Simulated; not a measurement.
# Run report: Ga$_{2}$H$_{4}$Cl$_{2}$O$_{2}$, single-point calculation

Ga$_{2}$H$_{4}$Cl$_{2}$O$_{2}$, set up with RKS wB97X-V/def2-SVP.

The geometry comes from this level: PBE0-D4/def2-TZVP.

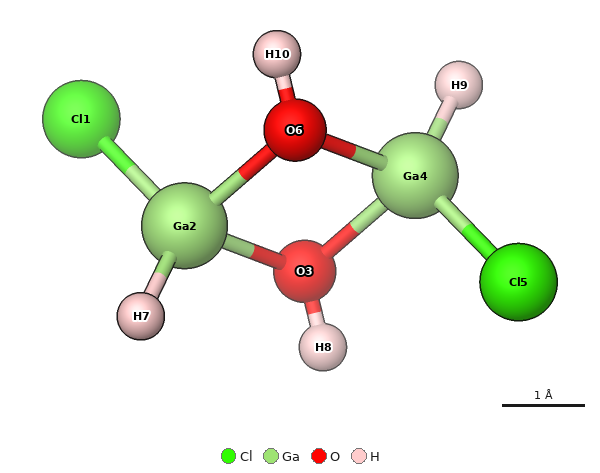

Fig. 1: The input geometry (ball-and-stick view, seen at a tilt; atoms are numbered from 1 in the order of the input). Sticks mark near contacts.

### The input
```yaml
crystal:
  periodic: [true, true, true]
  atoms:
    - {symbol: Cl, position_ang: [1.488093, 0.100437, 2.630269]}
    - {symbol: Ga, position_ang: [1.231020, -0.540481, 0.588890]}
    - {symbol: O, position_ang: [-0.622640, -1.058293, 0.330625]}
    - {symbol: Ga, position_ang: [-1.231028, 0.540396, -0.588384]}
    - {symbol: Cl, position_ang: [-1.490948, -0.099214, -2.629765]}
    - {symbol: O, position_ang: [0.623068, 1.057446, -0.331685]}
    - {symbol: H, position_ang: [2.241771, -1.444787, -0.154945]}
    - {symbol: H, position_ang: [-0.796457, -1.888449, -0.121090]}
    - {symbol: H, position_ang: [-2.240368, 1.444836, 0.157288]}
    - {symbol: H, position_ang: [0.797509, 1.888109, 0.118806]}
basis:
  gaussian: {orbitals: def2-SVP}
hamiltonian: {xc: {name: wB97X-V}}
output: {forces: true}
```

Machine: 8 threads of Intel Xeon @ 2.50GHz, 180 GiB of memory available, shared host.

Launch command:
```bash
dft run in.yaml --threads 8 --pin off --events-out ev --progress --plain --max-ram 20889MiB
```

### The program's output
```
Error: YAML parse error: error: line 2 column 3: crystal: missing field `lattice` (a structure is typed as `lattice` and `atoms`, a molecule's as `atoms` in Å alone, or read from a run's directory, `checkpoint`)
 --> <input>:2:3
  |
1 | crystal:
2 |   periodic: [true, true, true]
  |   ^ crystal: missing field `lattice` (a structure is typed as `lattice` and `atoms`, a molecule's as `atoms` in Å alone, or read from a run's directory, `checkpoint`)
3 |   atoms:
4 |     - {symbol: Cl, position_ang: [1.488093, 0.100437, 2.630269]}
  |
```

### What the run reported

- outcome: refused by the program

This input holds a deliberate fault: periodic. The program refused the input: “YAML parse error: error: line 2 column 3: crystal: missing field `lattice` (a structure is typed as `lattice` and `atoms`, a molecule's as `atoms` in Å alone, or read from a run's directory, `checkpoint`) --> <input>:2:3 | 1 | crystal: 2 | periodic: [true, true, true] | ^ crystal: missing field `lattice` (a structure …”

Cost: the run behind this (10 atoms in its input) lasted 0.05 s of wall time on 8 threads of Intel Xeon at 2.5 GHz. The machine was shared with other jobs. The program was a development build.
